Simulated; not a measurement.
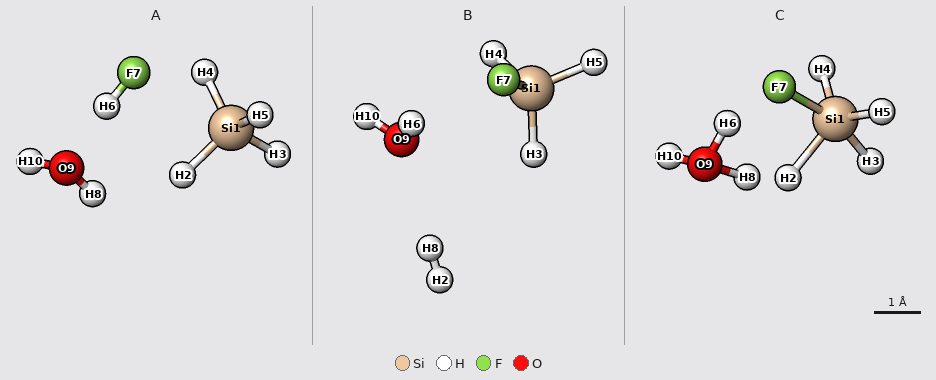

Three geometries of SiH$_{7}$OF: a saddle point and the two minima that it joins, in shuffled order. Style: ball-and-stick. Shown at a tilt. Sticks join atoms that are closer than about 1.2 times the sum of their covalent radii (a little more with hydrogen).

Stationary points at PBE0-D4/def2-TZVP, single-point energies with CCSD(T)/CBS, BHLYP-D4, r2SCAN-D4, PBE0-D4 (def2-TZVPP where no basis is named). The energies are electronic, without zero-point or thermal terms, and both ends are the minima reached downhill from the saddle, with any fragments still in contact. CCSD(T)/CBS stands for a frozen-core estimate: MP2 correlation extrapolated from def2-TZVPP and def2-QZVPP, CCSD(T) minus MP2 from the smaller set.

Which frame is the transition state, what reaction does it lead through, and what barrier is to be expected?

Answer. Frame C is the saddle point. Counted by bonded pieces, A holds HF + H₂O + SiH₄ and B holds H₂ + H₂O + SiH₃F. From A over the saddle to B, bonds form: Si1–F7 (3.13 → 1.82 → 1.61 Å), H2–H8 (2.20 → 1.03 → 0.75 Å), H6–O9 (1.64 → 1.04 → 0.96 Å). Bonds break: Si1–H2 (1.49 → 1.65 → 4.67 Å), H6–F7 (0.95 → 1.41 → 2.26 Å), H8–O9 (0.96 → 1.19 → 2.54 Å). The saddle has one imaginary mode, 875i cm⁻¹. With CCSD(T)/CBS the barrier is 146.6 kJ/mol from A and 223.6 kJ/mol from B, and B lies 77.0 kJ/mol below A.

```csv
level,barrier from A (kJ/mol),barrier from B (kJ/mol),B less A (kJ/mol)
CCSD(T)/CBS,146.6,223.6,−77.0
BHLYP-D4,152.0,230.1,−78.0
r2SCAN-D4,109.0,184.6,−75.6
PBE0-D4,122.2,185.7,−63.5
```

Against CCSD(T)/CBS, BHLYP-D4 comes closest on the barrier from A (+5.4 kJ/mol) and r2SCAN-D4 misses most (−37.6 kJ/mol).

Wall-clock times with 10 atoms in the input, where recorded: BHLYP-D4/def2-TZVPP (3 runs), 1.5 s each; PBE0-D4/def2-TZVPP (3 runs), 1.5 to 1.8 s each; r2SCAN-D4/def2-TZVPP (3 runs), 2.2 to 2.6 s each; PBE0-D4/def2-TZVP vibrational analysis (3 runs), 47 to 60 s each. They ran on 4 threads (processor not recorded). The times give a sense of scale, and aren't a controlled comparison. The program was a development build.
